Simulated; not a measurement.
# C4H6O: harmonic frequencies at the relaxed geometry in Python

At which frequencies does C4H6O vibrate? A script is to give harmonic frequencies at the relaxed geometry; the system is C4H6O. SMILES: CC(C)=C=O.

Program: the Python package of the program. Level of theory: PBE0/def2-SVP. These are calculated values, not measurements.

## (1) Starting point

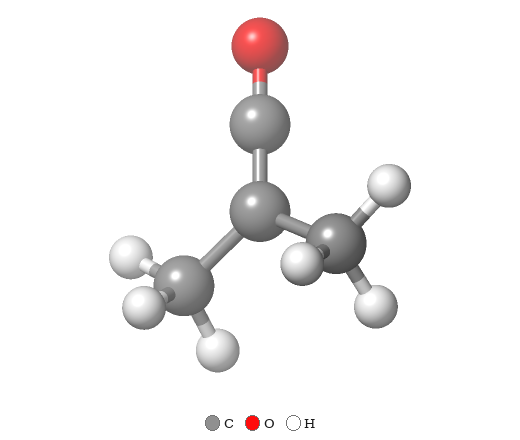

The structure that the script starts from, seen from a chosen angle (carbon grey, oxygen red, hydrogen white).

No structure file is read: the coordinates are typed or built in the script.

## (2) Script

File freq_c4h6o.py:

```python
# -*- coding: utf-8 -*-
import logging
import sys
import warnings

import dft as az
from ase import Atoms
import numpy as np

logging.basicConfig(stream=sys.stdout, format='%(levelname)s %(message)s')
logger = logging.getLogger('dft_job')
logger.setLevel(logging.INFO)


def main():
    warnings.simplefilter('ignore', az.DeckWarning)

    atoms = Atoms(['C', 'C', 'C', 'C', 'O', 'H', 'H', 'H', 'H', 'H', 'H'], positions=[
        (1.3434, -0.0246, 0.0881),
        (-0.1177, 0.3131, 0.1046),
        (-1.0435, -0.7737, -0.3546),
        (-0.5552, 1.4774, 0.4933),
        (-0.9496, 2.5272, 0.8439),
        (1.9579, 0.8133, 0.4349),
        (1.5443, -0.8806, 0.7404),
        (1.6646, -0.2784, -0.9273),
        (-2.0916, -0.4576, -0.3161),
        (-0.8162, -1.057, -1.3874),
        (-0.9365, -1.6591, 0.2803),
    ])
    system = az.Crystal.molecule_from_ase(atoms)

    model = (
        system.calculation()
        .basis(gaussian='def2-SVP')
        .functional('PBE0')
    )
    symbols = [site.symbol for site in system.cartesian_sites]
    start = np.array([site.position_ang for site in system.cartesian_sites], dtype=float)
    rep = model.relax(force_tolerance=0.003).run().report
    end = np.array(rep['positions_ang'])

    logger.info('final positions (A) and the move of each atom')
    for symbol, xyz, old in zip(symbols, end, start):
        logger.info(f'{symbol:2s} {xyz[0]:10.5f} {xyz[1]:10.5f} {xyz[2]:10.5f}   {np.linalg.norm(xyz - old):7.4f}')

    minimum = az.Crystal.molecule()
    for symbol, place in zip(symbols, end):
        minimum = minimum.atom(symbol, place.tolist())
    vibrating = (
        minimum.calculation()
        .basis(gaussian='def2-SVP')
        .functional('PBE0')
        .phonons(temperatures=(298.15, 498.15, 100))
    )
    vib = vibrating.run().report['vibrations']
    sums = vib['harmonic_sums']
    modes = [m['omega_inv_cm'] for m in sums['modes_at_gamma'] if m['rigid_motion'] == 'no']
    print('frequencies (1/cm):', ' '.join(f'{w:.0f}' for w in modes))
    print('imaginary modes:', sum(w < 0 for w in modes), ' zero-point energy:', round(sums['zero_point_energy_ev'], 4), 'eV')
    logger.info('T (K)   F_vib (eV)   S_vib (meV/K)   C_vib (meV/K)')
    for row in zip(sums['temperatures_k'], sums['vibrational_free_energy_ev'], vib['entropy_ev_per_k'], vib['heat_capacity_ev_per_k']):
        logger.info(f'{row[0]:6.1f} {row[1]:11.4f} {1000 * row[2]:13.4f} {1000 * row[3]:15.4f}')


if __name__ == '__main__':
    main()
```

## (3) The calls as engine input

The engine receives this input (first run):

```yaml
crystal:
  periodic: [false, false, false]
  atoms:
    - { symbol: C, position_ang: [1.3434, -0.0246, 0.0881] }
    - { symbol: C, position_ang: [-0.1177, 0.3131, 0.1046] }
    - { symbol: C, position_ang: [-1.0435, -0.7737, -0.3546] }
    - { symbol: C, position_ang: [-0.5552, 1.4774, 0.4933] }
    - { symbol: O, position_ang: [-0.9496, 2.5272, 0.8439] }
    - { symbol: H, position_ang: [1.9579, 0.8133, 0.4349] }
    - { symbol: H, position_ang: [1.5443, -0.8806, 0.7404] }
    - { symbol: H, position_ang: [1.6646, -0.2784, -0.9273] }
    - { symbol: H, position_ang: [-2.0916, -0.4576, -0.3161] }
    - { symbol: H, position_ang: [-0.8162, -1.057, -1.3874] }
    - { symbol: H, position_ang: [-0.9365, -1.6591, 0.2803] }
basis:
  gaussian:
    orbitals: def2-SVP
hamiltonian:
  xc: pbe0
relax:
  f_tol: 0.003
```

## (4) Launch

Started as:

```bash
$ python freq_c4h6o.py
```

Log:

```text
INFO final positions (A) and the move of each atom
INFO C     1.36857   -0.00799    0.09587    0.0311
INFO C    -0.10807    0.28755    0.09604    0.0286
INFO C    -1.07448   -0.77472   -0.35722    0.0311
INFO C    -0.55096    1.46620    0.48959    0.0125
INFO O    -0.94268    2.50873    0.83773    0.0207
INFO H     1.96727    0.84426    0.44679    0.0345
INFO H     1.59445   -0.86805    0.74961    0.0525
INFO H     1.71493   -0.26523   -0.91998    0.0525
INFO H    -2.11980   -0.43844   -0.31121    0.0344
INFO H    -0.86445   -1.07475   -1.39836    0.0526
INFO H    -0.98488   -1.67756    0.27123    0.0526
frequencies (1/cm): 173 178 179 284 317 529 695 759 978 982 1025 1077 1252 1384 1397 1420 1441 1453 1460 1510 2272 3034 3035 3107 3112 3161 3162
imaginary modes: 0  zero-point energy: 2.4409 eV
INFO T (K)   F_vib (eV)   S_vib (meV/K)   C_vib (meV/K)
INFO  298.1      2.3795        0.5021          0.6066
INFO  398.1      2.3191        0.7055          0.8086
INFO  498.1      2.2385        0.9072          0.9948
```

Wall time 2 min (1 thread of Intel Xeon 6975P-C (Granite Rapids), shared host); peak memory 0.29 GiB.

## (5) Inputs of later runs

The engine's inputs for the other runs:

Run 2, against run 1:

```diff
@@ -4,11 +4,11 @@
-    - { symbol: C, position_ang: [1.3434, -0.0246, 0.0881] }
-    - { symbol: C, position_ang: [-0.1177, 0.3131, 0.1046] }
-    - { symbol: C, position_ang: [-1.0435, -0.7737, -0.3546] }
-    - { symbol: C, position_ang: [-0.5552, 1.4774, 0.4933] }
-    - { symbol: O, position_ang: [-0.9496, 2.5272, 0.8439] }
-    - { symbol: H, position_ang: [1.9579, 0.8133, 0.4349] }
-    - { symbol: H, position_ang: [1.5443, -0.8806, 0.7404] }
-    - { symbol: H, position_ang: [1.6646, -0.2784, -0.9273] }
-    - { symbol: H, position_ang: [-2.0916, -0.4576, -0.3161] }
-    - { symbol: H, position_ang: [-0.8162, -1.057, -1.3874] }
-    - { symbol: H, position_ang: [-0.9365, -1.6591, 0.2803] }
+    - { symbol: C, position_ang: [1.368568943137009, -0.00798965514312841, 0.09587443115893868] }
+    - { symbol: C, position_ang: [-0.10807066219106967, 0.2875499445292075, 0.09603786337109275] }
+    - { symbol: C, position_ang: [-1.074477132750037, -0.7747214137391816, -0.35721900869767953] }
+    - { symbol: C, position_ang: [-0.5509580263387048, 1.466203028415535, 0.48958956478917554] }
+    - { symbol: O, position_ang: [-0.9426768578391077, 2.5087325431025564, 0.8377303724935332] }
+    - { symbol: H, position_ang: [1.9672700590135805, 0.8442562589795826, 0.44678510767290913] }
+    - { symbol: H, position_ang: [1.594452450219837, -0.8680480151907854, 0.7496084375029447] }
+    - { symbol: H, position_ang: [1.7149275906453743, -0.265234274811951, -0.9199766975148922] }
+    - { symbol: H, position_ang: [-2.119802264034941, -0.43844399540706797, -0.3112051994393661] }
+    - { symbol: H, position_ang: [-0.8644515757266205, -1.0747460125996329, -1.398356450130907] }
+    - { symbol: H, position_ang: [-0.9848825241353202, -1.6775584081351342, 0.27123157879425075] }
@@ -20,2 +20,5 @@
-relax:
-  f_tol: 0.003
+phonons:
+  temperatures:
+    t_min: 298.15
+    t_max: 498.15
+    t_step: 100.0
```

## (6) The engine's runs

From the records of these 2 runs:

```
run  kind of run  energy from run 1 (eV)  SCF cycles in all  CPU time (s)
  1   relaxation                  0.0000                 57            13
  2      phonons                  0.0000                412           100
```

## (7) How the relaxation of run 1 went

The steps of the relaxation:

```csv
step,E - E(step 1) (eV),largest force component (eV/Å)
1,0.0000,1.4643
2,-0.0284,0.3307
3,-0.0315,0.0411
4,-0.0317,0.0123
5,-0.0317,0.0014
```

Step 1 is the start.

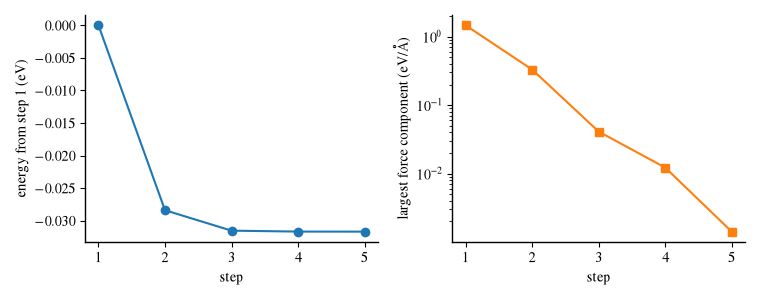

Energy and largest force along the relaxation.

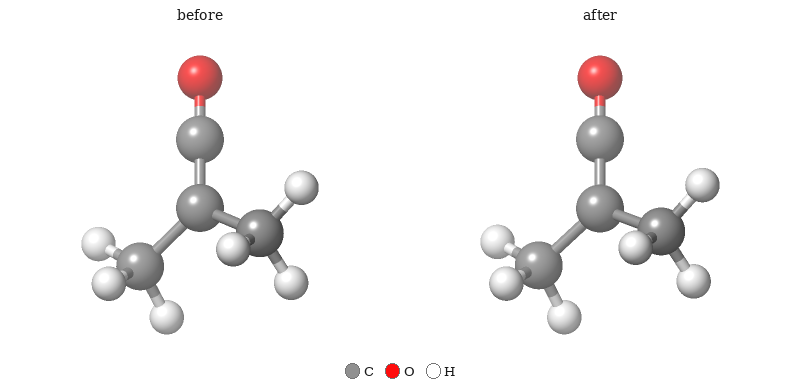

The structure before (left) and after (right) the relaxation, drawn at the same scale.

Before: Bond lengths: C1–C2 1.500 Å, C2–C3 1.500 Å, C2–C4 1.303 Å, C4–O5 1.175 Å, C1–H6 1.095 Å, C1–H7 1.095 Å, C1–H8 1.095 Å, C3–H9 1.095 Å, C3–H10 1.095 Å, C3–H11 1.095 Å. Angles (14 of 16 angles, heavy atoms first): C1–C2–C3 115.8°, C1–C2–C4 122.1°, C3–C2–C4 122.1°, C2–C4–O5 180.0°, C2–C1–H6 111.8°, C2–C1–H7 110.4°, C2–C1–H8 110.4°, C2–C3–H9 111.8°, C2–C3–H10 110.4°, C2–C3–H11 110.4°, H6–C1–H7 107.8°, H6–C1–H8 107.8°, H7–C1–H8 108.5°, H9–C3–H10 107.8°.

After: Bond lengths: C1–C2 1.506 Å, C2–C3 1.506 Å, C2–C4 1.319 Å, C4–O5 1.167 Å, C1–H6 1.099 Å, C1–H7 1.104 Å, C1–H8 1.104 Å, C3–H9 1.099 Å, C3–H10 1.104 Å, C3–H11 1.104 Å. Angles (14 of 16 angles, heavy atoms first): C1–C2–C3 119.4°, C1–C2–C4 120.3°, C3–C2–C4 120.3°, C2–C4–O5 180.0°, C2–C1–H6 112.5°, C2–C1–H7 110.7°, C2–C1–H8 110.7°, C2–C3–H9 112.5°, C2–C3–H10 110.7°, C2–C3–H11 110.7°, H6–C1–H7 107.7°, H6–C1–H8 107.7°, H7–C1–H8 107.4°, H9–C3–H10 107.7°.

## (8) Harmonic frequencies

Frequencies (cm⁻¹; negative: imaginary): 173, 178, 179, 284, 317, 529, 695, 759, 978, 982, 1025, 1077, 1252, 1384, 1397, 1420, 1441, 1453, 1460, 1510, 2272, 3034, 3035, 3107, 3112, 3161, 3162.

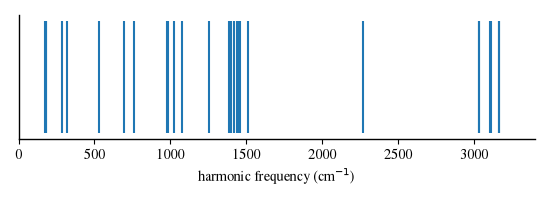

The harmonic frequencies as lines of equal height (no intensities).

## (9) Summary of results

```
                             quantity        value
                        runs compared            2
     moves of the relaxation of run 1            4
               energy gained in run 1     0.032 eV
last largest force component of run 1  0.0014 eV/Å
                    highest frequency    3162 cm⁻¹
                      imaginary modes            0
                    zero-point energy     2.441 eV
```

In CPU time, run 2 (phonons) cost about 8.1 times as much as run 1 (relaxation). Run 1: After 4 moves the largest shift is 0.053 Å. All frequencies are real, so the geometry is a minimum. The values are harmonic; measured fundamentals also hold anharmonic shifts, mostly downward for stretches. The frequencies are harmonic and unscaled, in a modest basis. The result belongs to the one conformer reached from this start, and soft torsions count as harmonic oscillators.
